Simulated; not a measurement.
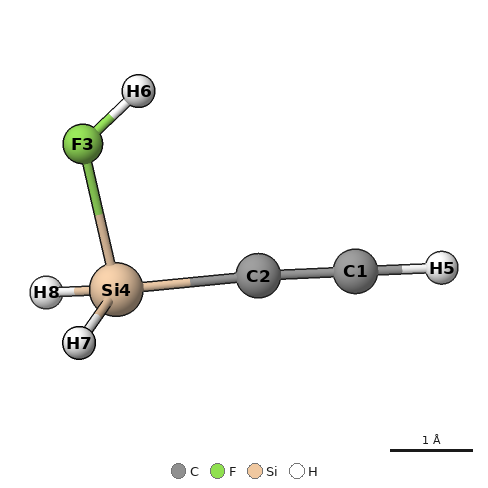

The view is orthographic, and the bar gives the scale. The species has charge +1 and is a spin singlet. The geometry was computed by an optimisation with PBE0-D4/def2-TZVP. No frequency run is at hand to confirm it as a minimum.

Give an XYZ file in the frame of the picture: x to the right, y up, z towards the viewer, origin at the mean of the atomic positions.

```xyz
8
C2H4FSi
C    2.03  -0.30  -0.41
C    0.84  -0.35  -0.23
F   -1.31   1.26   0.54
Si  -0.90  -0.52   0.02
H    3.09  -0.26  -0.58
H   -0.63   1.91   0.59
H   -1.36  -1.18   1.25
H   -1.76  -0.56  -1.17
```

Time and hardware: the PBE0-D4/def2-TZVP run behind this (8 atoms in its input) took 35 s on 2 threads of Intel Xeon Platinum 8259CL. The host was shared with other jobs. The program was a development build.
